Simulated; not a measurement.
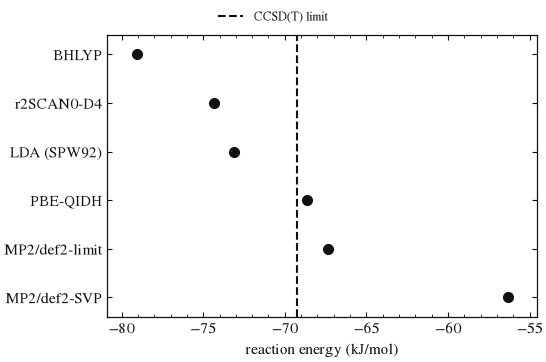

Electronic reaction energy of BHSBrCl (SB(Cl)Br) + CH₃BrGe ([CH3][Ge][Br]) [singlet] → CH₄BBrS (CB(S)Br) + GeBrCl ([Cl][Ge][Br]) [singlet] (SMILES in brackets) at several levels (functionals in def2-TZVPP unless a basis is named), isolated molecules at PBE0-D4 triple-zeta geometries, minima by their frequencies, no zero-point or thermal terms. The line is frozen-core CCSD(T) at the basis limit (MP2 extrapolated from triple and quadruple zeta, plus CCSD(T) less MP2 in a smaller set). PBE-QIDH holds a correlation term that converges slowly with the basis, so part of the distance to the limit is basis error. No dispersion term is added to BHLYP and PBE-QIDH. The distance of MP2/def2-SVP to the limit includes basis error. The limit lies 4.2 kJ/mol from CCSD(T)/def2-TZVPP, so the line itself is uncertain by a part of that.

> Which level comes closest to the line (CCSD(T) limit), and which misses most?

Closest PBE-QIDH (−68.6 kJ/mol), against −69.2 kJ/mol; farthest MP2/def2-SVP (−56.4 kJ/mol).

> What range do the values span, the line included?

From −79.1 kJ/mol (BHLYP) to −56.4 kJ/mol (MP2/def2-SVP).

Caveats: no scalar relativity up to krypton; outer-core shells are correlated without core-valence functions, which makes the correlated values less sure.
